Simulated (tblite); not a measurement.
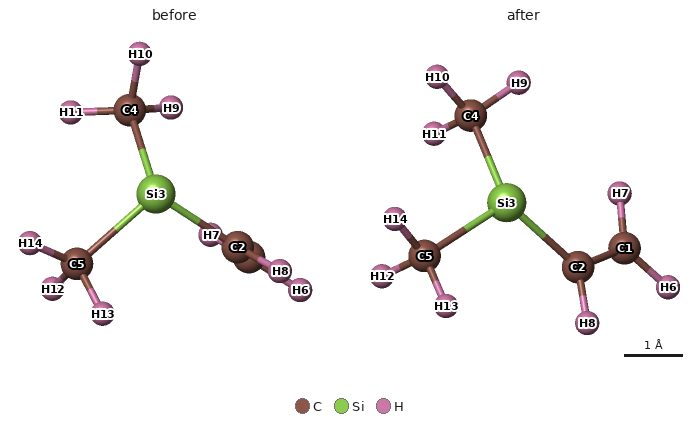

The structure of C4H9Si (multiplicity 2) before (left) and after (right) a relaxation, at one scale.

Style: ball-and-stick. Shown at a tilt.

Theory: tblite, GFN2-xTB geometry optimisation, gas phase. 

Describe what moved and what it gained.

Answer. The atom that moves furthest after the best rigid fit is H8 (1.30 Å). By element the largest moves are H 1.30 Å, C 0.51 Å, Si 0.28 Å. Among the contacts that change: Si3–C5 1.846 → 1.903 Å, C4–H10 1.132 → 1.086 Å, Si3–C4 1.861 → 1.902 Å, C2–H8 1.116 → 1.085 Å. Bond angles that change, for instance: C2–Si3–C4 110.8° → 117.8°, C2–Si3–C5 107.8° → 114.1°, C2–C1–H6 116.1° → 122.1°. Among other motions, groups turn about C2–Si3 by about 60°, Si3–C4 by about 55°. The energy falls by 11.0 kcal/mol in 112 geometry steps.

Timing: the GFN2-xTB geometry optimisation behind this (14 atoms in its input) took 0.49 s (wall time) on one thread of Arm Neoverse V2, with a peak memory of 0.18 GiB. The host was shared with other jobs.
